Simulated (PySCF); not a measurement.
# Frequency calculation of VH4 (charge +1)

System: VH4, charge +1.
Method: RKS-based PBE0, V def2-TZVP, H def2-TZVP; non-relativistic Hamiltonian; density fitting (PySCF 2.14.0).

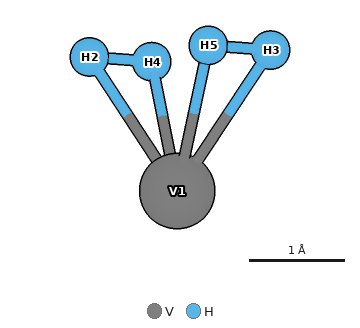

**Figure 1.** The structure (ball-and-stick view, seen at a tilt; atoms are numbered from 1 in the order of the input). Sticks mark near contacts.

### The input
```python
from pyscf import gto, scf, dft
mol = gto.M(atom='''
V     -0.000000     0.000000    -0.106499
H      0.501326     1.063231     1.345842
H     -0.501326    -1.063231     1.345842
H      1.063231     0.501326     1.345842
H     -1.063231    -0.501326     1.345842''',
    basis={'V': 'def2-TZVP', 'H': 'def2-TZVP'},
    charge=1, spin=0)
mf = dft.RKS(mol, xc='PBE0')
mf.grids.atom_grid = (75, 302)
aux = {'V': 'def2-universal-JKFIT', 'H': 'def2-universal-JKFIT'}
mf = mf.density_fit(auxbasis=aux)
mf.conv_tol = 1e-09
mf.diis_space = 10
mf.max_cycle = 60
mf.verbose = 4
mf.kernel()
```

The script is an equivalent of the set-up of the self-consistent field. The run itself was carried out by a driver, which started from the orbitals of the step before it where there was one and computed the further properties.

Command:
```bash
OMP_NUM_THREADS=2 python axn.py task.json out
```

### The program's output
```
init E= -945.739004611545
  HOMO = -0.403060421899479  LUMO = -0.276914396154753  gap/eV = 3.43261
cycle= 1 E= -945.739004611563  delta_E= -1.81e-11  |g|= 1.55e-06  |ddm|= 1.18e-05
  HOMO = -0.403060243128049  LUMO = -0.276914326573615  gap/eV = 3.43261
Extra cycle  E= -945.739004611579  delta_E= -1.65e-11  |g|= 1.51e-06  |ddm|= 8.52e-06
converged SCF energy = -945.739004611579
```

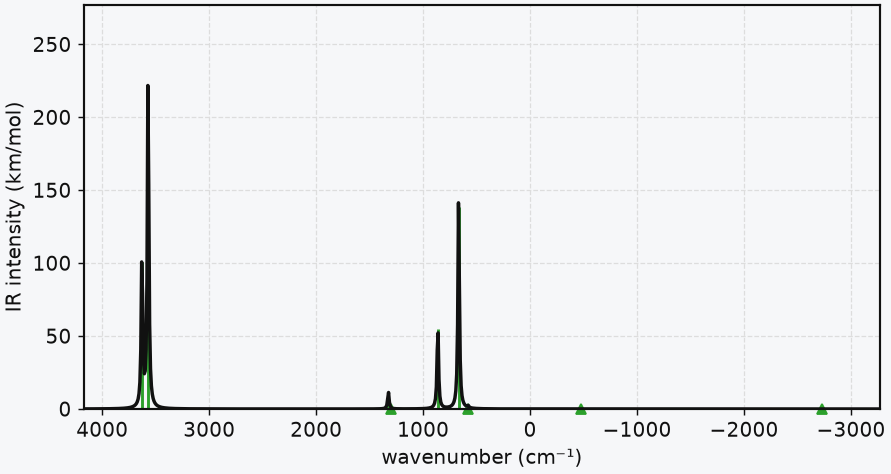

**Figure 2.** Harmonic infrared spectrum, unscaled: sticks (degenerate modes added up, dark ones marked on the axis) with a Lorentzian envelope of 16 cm⁻¹ full width, scaled to the tallest stick; imaginary modes are drawn at negative wavenumbers. 9 modes from 2728i to 3629 cm⁻¹, 2 imaginary beyond 8i (2728i, 476i cm⁻¹): not a minimum. The strongest line is at 3571 cm⁻¹ (222 km/mol). All modes, in cm⁻¹ (km/mol): 2728i (0.0), 476i (0.0), 579 (1.2), 668 (138), 863 (55), 1303 (0.0), 1325 (11.0), 3571 (222), 3629 (101).

### Results in brief

```csv
quantity,value
outcome,converged
total energy,−945.739005 hartree
HOMO,−10.97 eV
LUMO,−7.54 eV
zero-point energy,0.027194 hartree
"wavenumbers, lowest and highest",2728i and 3629 cm⁻¹
hardware,"2 threads of Arm Neoverse V1, 112 GiB of memory available, shared host"
wall time,22 s (CPU time 36 s)
peak memory,0.96 GiB
```
